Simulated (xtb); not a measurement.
# Property calculation of C2H4BBr

- system: C2H4BBr, SMILES C=CBBr
- method: GFN1-xTB (xtb 6.7.1 later snapshot)

The geometry comes from this level: GFN2-xTB.

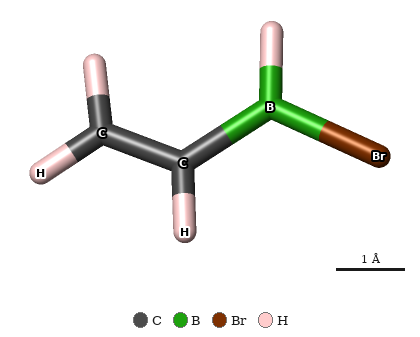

Figure 1. The structure (stick view, seen at a tilt).

The input (mol.xyz)
```
8

C      0.21783     1.05567    -0.78761
C     -0.41447     0.24878     0.06751
B      0.17484    -1.07819     0.58232
Br    -0.79857    -2.11646     1.78976
H     -0.20833     1.98284    -1.13852
H      1.19658     0.80957    -1.16878
H     -1.39645     0.56235     0.41025
H      1.22856    -1.46457     0.24507
```

File detailed.inp
```
$scc
   temp=15000
$end
```

Machine: 1 thread of Arm Neoverse V2, 128 GiB of memory available, shared host.

Launched with:
```bash
xtb mol.xyz --etemp 15000 --input detailed.inp --fod -u 0 --gfn 1 | tee run.log
```

The program's output
```
* xtb version 6.7.1
   ID    Z sym.   atoms
    1    6 C      1, 2
    2    5 B      3
    3   35 Br     4
    4    1 H      5-8

           -------------------------------------------------
          |                Calculation Setup                |
           -------------------------------------------------

          program call               : xtb mol.xyz --etemp 15000 --input detailed.inp --fod -u 0 --gfn 1
          coordinate file            : mol.xyz
          omp threads                :                     1

           -------------------------------------------------
          |                 G F N 1 - x T B                 |
           -------------------------------------------------

      * Hamiltonian:
        H0-scaling (s, p, d)           1.850000    2.250000    2.000000
        zeta-weighting                 0.000000
      * Dispersion:
        s8                             2.400000
        a1                             0.630000
        a2                             5.000000
        s9                             0.000000
      * Repulsion:
        kExp                           1.500000
        rExp                           1.000000
      * Coulomb:
        alpha                          2.000000
        third order                    atomic
        anisotropic                    false
      * Halogen bond correction:
        rad-scale                      1.300000
        damping                        0.440000

          ...................................................
          :                      SETUP                      :
          :.................................................:
          :  # basis functions                  30          :
          :  # atomic orbitals                  29          :
          :  # shells                           17          :
          :  # electrons                        22          :
          :  # halogen bonds                     0          :
          :  max. iterations                   250          :
          :  Hamiltonian                  GFN1-xTB          :
          :  restarted?                      false          :
          :  GBSA solvation                  false          :
          :  PC potential                    false          :
          :  electronic temp.        15000.0000000     K    :
          :  accuracy                    1.0000000          :
          :  -> integral cutoff          0.2500000E+02      :
          :  -> integral neglect         0.1000000E-07      :
          :  -> SCF convergence          0.1000000E-05 Eh   :
          :  -> wf. convergence          0.2000000E-04 e    :
          :  Broyden damping             0.4000000          :
          :  net charge                          0          :
          :  unpaired electrons                  0          :
          ...................................................

 iter      E             dE          RMSdq      gap      omega  full diag
   1    -11.8158187 -0.118158E+02  0.900E+00    2.92       0.0  T
   2    -11.7526361  0.631826E-01  0.489E+00    3.72       1.0  T
   3    -10.9796867  0.772949E+00  0.792E+00    0.48       1.0  T
   4    -11.8896418 -0.909955E+00  0.763E-01    3.36       1.0  T
   5    -11.8931978 -0.355597E-02  0.467E-01    3.55       1.0  T
   6    -11.8929257  0.272051E-03  0.304E-01    3.59       1.0  T
   7    -11.8932628 -0.337061E-03  0.163E-01    3.58       1.0  T
   8    -11.8934383 -0.175514E-03  0.298E-02    3.55       1.2  T
   9    -11.8934419 -0.359764E-05  0.522E-03    3.55       6.8  T
  10    -11.8934419 -0.214378E-07  0.460E-03    3.55       7.7  T
  11    -11.8934421 -0.147269E-06  0.483E-04    3.55      73.2  T
  12    -11.8934421 -0.113114E-08  0.223E-04    3.55     158.7  T
  13    -11.8934421 -0.392989E-09  0.311E-06    3.55   11365.5  T
  14    -11.8934421 -0.834888E-13  0.217E-07    3.55  100000.0  T

   *** convergence criteria satisfied after 14 iterations ***

         #    Occupation            Energy/Eh            Energy/eV
      -------------------------------------------------------------
         1        1.9994           -0.7269732             -19.7819
       ...           ...                  ...                  ...
         5        1.9709           -0.5382992             -14.6479
         6        1.9465           -0.5087161             -13.8429
         7        1.8920           -0.4740381             -12.8992
         8        1.8896           -0.4729078             -12.8685
         9        1.8809           -0.4690865             -12.7645
        10        1.8173           -0.4471180             -12.1667
        11        1.7506           -0.4305777             -11.7166 (HOMO)
        12        0.6208           -0.3000857              -8.1657 (LUMO)
        13        0.0996           -0.1979257              -5.3858
        14        0.0740           -0.1831798              -4.9846
        15        0.0171           -0.1123363              -3.0568
        16        0.0159           -0.1088237              -2.9612
       ...           ...                  ...                  ...
        29                          0.6343723              17.2621
      -------------------------------------------------------------
                  HL-Gap            0.1304920 Eh            3.5509 eV
             Fermi-level           -0.3380071 Eh           -9.1976 eV

 SCC (total)                   0 d,  0 h,  0 min,  0.005 sec
 SCC setup                      ...        0 min,  0.000 sec (  1.120%)
 Dispersion                     ...        0 min,  0.000 sec (  0.476%)
 classical contributions        ...        0 min,  0.000 sec (  0.101%)
 integral evaluation            ...        0 min,  0.001 sec ( 20.377%)
 iterations                     ...        0 min,  0.002 sec ( 43.052%)
 molecular gradient             ...        0 min,  0.002 sec ( 33.098%)
 printout                       ...        0 min,  0.000 sec (  1.549%)

         :::::::::::::::::::::::::::::::::::::::::::::::::::::
         ::                     SUMMARY                     ::
         :::::::::::::::::::::::::::::::::::::::::::::::::::::
         :: total energy             -11.738674881674 Eh    ::
         :: gradient norm              0.114067991961 Eh/a0 ::
         :: HOMO-LUMO gap              3.550868731751 eV    ::
         ::.................................................::
         :: SCC energy               -11.893442068986 Eh    ::
         :: -> electrostatic           0.001141641570 Eh    ::
         :: repulsion energy           0.157214832723 Eh    ::
         :: dispersion energy         -0.002447645411 Eh    ::
         :: halogen bond corr.         0.000000000000 Eh    ::
         :: add. restraining           0.000000000000 Eh    ::
         :: total charge              -0.000000000000 e     ::
         :::::::::::::::::::::::::::::::::::::::::::::::::::::

           -------------------------------------------------
          |                Property Printout                |
           -------------------------------------------------

    * Orbital Energies and Occupations

         #    Occupation            Energy/Eh            Energy/eV
      -------------------------------------------------------------
         1        1.9994           -0.7269732             -19.7819
         2        1.9965           -0.6399108             -17.4129
         3        1.9912           -0.5957969             -16.2125
         4        1.9855           -0.5716719             -15.5560
         5        1.9709           -0.5382992             -14.6479
         6        1.9465           -0.5087161             -13.8429
         7        1.8920           -0.4740381             -12.8992
         8        1.8896           -0.4729078             -12.8685
         9        1.8809           -0.4690865             -12.7645
        10        1.8173           -0.4471180             -12.1667
        11        1.7506           -0.4305777             -11.7166 (HOMO)
        12        0.6208           -0.3000857              -8.1657 (LUMO)
        13        0.0996           -0.1979257              -5.3858
        14        0.0740           -0.1831798              -4.9846
        15        0.0171           -0.1123363              -3.0568
        16        0.0159           -0.1088237              -2.9612
        17        0.0153           -0.1067675              -2.9053
        18        0.0140           -0.1027373              -2.7956
        19        0.0098           -0.0856336              -2.3302
        20        0.0062           -0.0635411              -1.7290
        21        0.0045           -0.0480414              -1.3073
        22        0.0023           -0.0171405              -0.4664
       ...           ...                  ...                  ...
        29                          0.6343723              17.2621
      -------------------------------------------------------------
                  HL-Gap            0.1304920 Eh            3.5509 eV
             Fermi-level           -0.3380071 Eh           -9.1976 eV

  Mulliken/CM5 charges         n(s)   n(p)   n(d)
     1     -0.06479 -0.16219   1.046  3.019  0.000
     2     -0.09324 -0.08603   1.093  3.000  0.000
     3      0.15300 -0.13552   0.981  1.866  0.000
     4     -0.04659  0.05383   1.934  4.968  0.145
     5      0.03630  0.08941   0.964  0.000  0.000
     6      0.03399  0.08901   0.966  0.000  0.000
     7      0.03655  0.09656   0.963  0.000  0.000
     8     -0.05522  0.05492   1.055  0.000  0.000

NFOD :     1.7590

 Loewdin FODpop      n(s)   n(p)   n(d)
     1      0.3712   0.004  0.367  0.000
     2      0.2699   0.009  0.261  0.000
     3      0.3908   0.014  0.377  0.000
     4      0.5550   0.003  0.391  0.162
     5      0.0329   0.033  0.000  0.000
     6      0.0316   0.032  0.000  0.000
     7      0.0353   0.035  0.000  0.000
     8      0.0722   0.072  0.000  0.000

Wiberg/Mayer (AO) data.
largest (>0.10) Wiberg bond orders for each atom

 ---------------------------------------------------------------------------
     #   Z sym  total        # sym  WBO       # sym  WBO       # sym  WBO
 ---------------------------------------------------------------------------
     1   6      3.412 --     2      1.510     6      0.943     5      0.941
     2   6      3.510 --     1      1.510     3      1.059     7      0.929
     3   5      2.909 --     2      1.059     4      0.971     8      0.860
     4  35      1.003 --     3      0.971
     5   1      0.962 --     1      0.941
     6   1      0.964 --     1      0.943
     7   1      0.954 --     2      0.929
     8   1      0.877 --     3      0.860
 ---------------------------------------------------------------------------

Topologies differ in total number of bonds
Writing topology from bond orders to xtbtopo.mol

 dipole moment from electron density (au)
     X       Y       Z
   0.0724   0.3095  -0.2375  total (Debye):    1.009

 cube_pthr     :   0.050
 cube_step     :   0.400
 cube_boundoffset     :   3.000
 non-zero P (%):   6.237   nmat:      29
 Grid Boundaries (x y z) :
   5.3216419276636886        6.7470245489423935        6.3821562288006799
  -5.6389080467262138       -6.9995297537141772       -5.2086740999338783
 Total # of points       28420
 writing fod.cub
 N    (numint) :  1.447
cpu  time for cube

           -------------------------------------------------
          | TOTAL ENERGY              -11.738674881674 Eh   |
          | GRADIENT NORM               0.114067991961 Eh/α |
          | HOMO-LUMO GAP               3.550868731751 eV   |
           -------------------------------------------------

------------------------------------------------------------------------
------------------------------------------------------------------------
 total:
 *  cpu-time:     0 d,  0 h,  0 min,  0.116 sec
 * ratio c/w:     0.999 speedup
 SCF:
 *  cpu-time:     0 d,  0 h,  0 min,  0.005 sec
 * ratio c/w:     0.985 speedup
```

File fod
```
0.37118137
    0.26992126
    0.39076217
    0.55503074
    0.03289502
    0.03164443
    0.03534511
    0.07218435
```

Standard error
```
normal termination of xtb
```

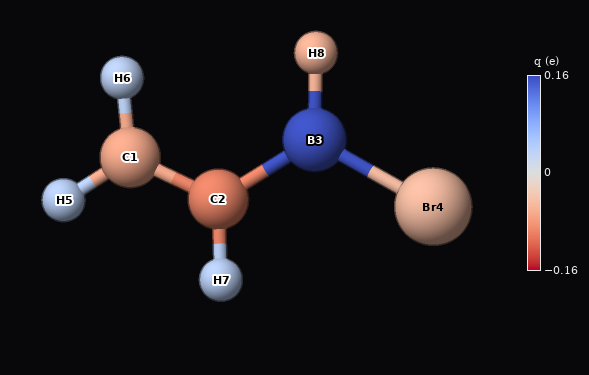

Figure 2. Mulliken charges, as the colour of each atom (ball-and-stick view, seen at an oblique angle; atoms are numbered from 1 in the order of the input). By element: C −0.09 to −0.06, B +0.15, Br −0.05 and H −0.06 to +0.04 e.

Key numbers

```json
{"quantity": "outcome", "value": "converged"}
{"quantity": "electrons treated", "value": "22"}
{"quantity": "total energy", "value": "−11.738675 hartree"}
{"quantity": "dispersion energy", "value": "−0.002448 hartree"}
{"quantity": "basis functions", "value": "30"}
{"quantity": "HOMO", "value": "−11.72 eV"}
{"quantity": "LUMO", "value": "−8.17 eV"}
{"quantity": "dipole moment", "value": "1.01 D"}
{"quantity": "peak memory", "value": "0.078 GiB"}
```

Notes

Settings chosen away from the usual ones: method = gfn1-xtb; task = fod; x = {"etemp": 15000}.
